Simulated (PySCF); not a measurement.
# C$_{5}$H$_{5}$F$_{3}$Si: what the fields show

Input

```
{"job": {"kind": "uv", "xc": "PBE0", "basis": "def2-SVPD", "nstates": 8, "ntriplets": 3}, "charge": 0, "multiplicity": 1}
F      2.416351    -0.143397     1.513044
C      2.063904     0.072021     0.229706
F      2.666486    -0.899784    -0.484218
F      2.647999     1.223796    -0.132896
C      0.577934     0.074993     0.042217
C     -0.126625     1.111229    -0.426151
Si    -1.955495     0.622886    -0.472916
C     -1.484694    -1.075993     0.203701
C     -0.162323    -1.134618     0.392370
H      0.338992     2.039017    -0.708997
H     -2.752788     1.418617     0.457208
H     -2.477326     0.591545    -1.836777
H     -2.126998    -1.909988     0.427946
H      0.373905    -1.990797     0.773595
```

Launched as:

```sh
OMP_NUM_THREADS=1 python probes_run.py task.json out
```

Geometry: GFN2-xTB.

Theory: PBE0/def2-SVPD, SCF density, gas phase in PySCF.

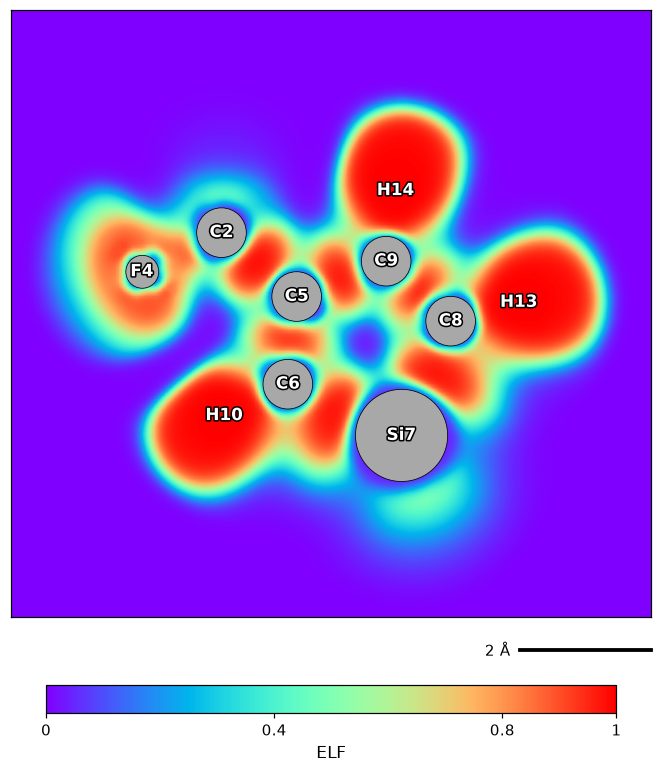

Figure 1. ELF on the plane of atoms C5, C6 and H10. Grey discs cover the atomic cores.

**Read the bonding off the picture.**

Atoms in the plane: C, F, Si and H. C–C (1.34 Å): the ELF peaks at about 0.95 between the atoms (a multiple bond). C–F (1.34 Å): the ELF peaks at about 0.85 between the atoms (a shared but strongly polarised pair). C–Si (1.89 Å): the ELF peaks at about 0.95 between the atoms: localised, covalent bonding. C–H (1.08 Å): the ELF climbs to about 1 towards the hydrogen, as it does in any bond to H: a covalent bond by its length. C–C (1.46 Å): the ELF peaks at about 0.95 between the atoms: a covalent bond. The ELF also peaks beside F4, away from the bonds: lone-pair regions.

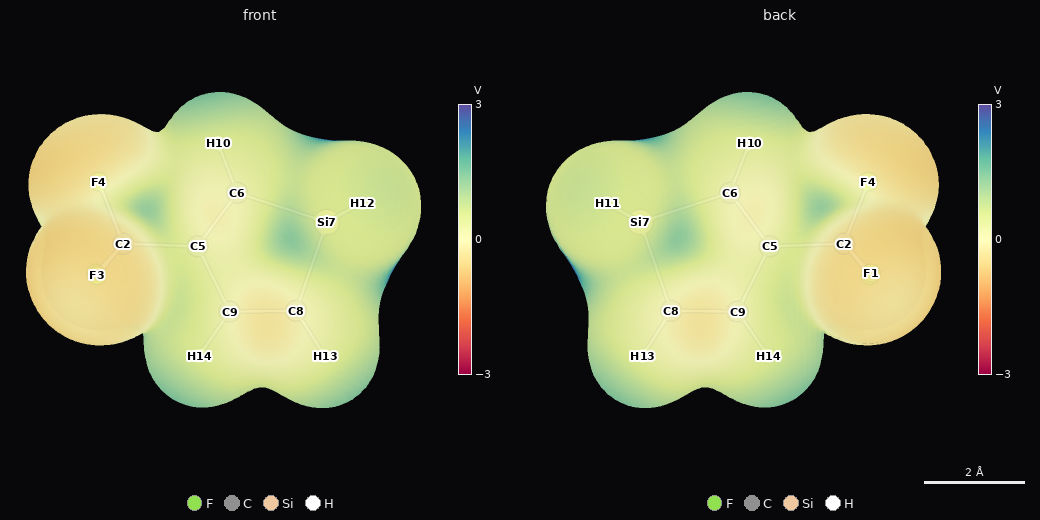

Figure 2. The molecular electrostatic potential painted on the density surface at 0.004 e/bohr³, seen from the front and from behind; the colour scale runs from red (negative) to blue (positive).

**Where is the surface potential most negative and most positive?**

The most negative region (about −0.6 V) lies over F1, F3 and F4, the most positive (about +2.5 V) over Si7.

**How polar is the molecule by this calculation?**

Its dipole moment is 2.82 D.

Time and hardware: the TDDFT PBE0/def2-SVPD run behind this (14 atoms in its input) took 2.4 min on one thread of AMD EPYC, with a peak memory of 0.89 GiB. The host was shared, so the time is rough.
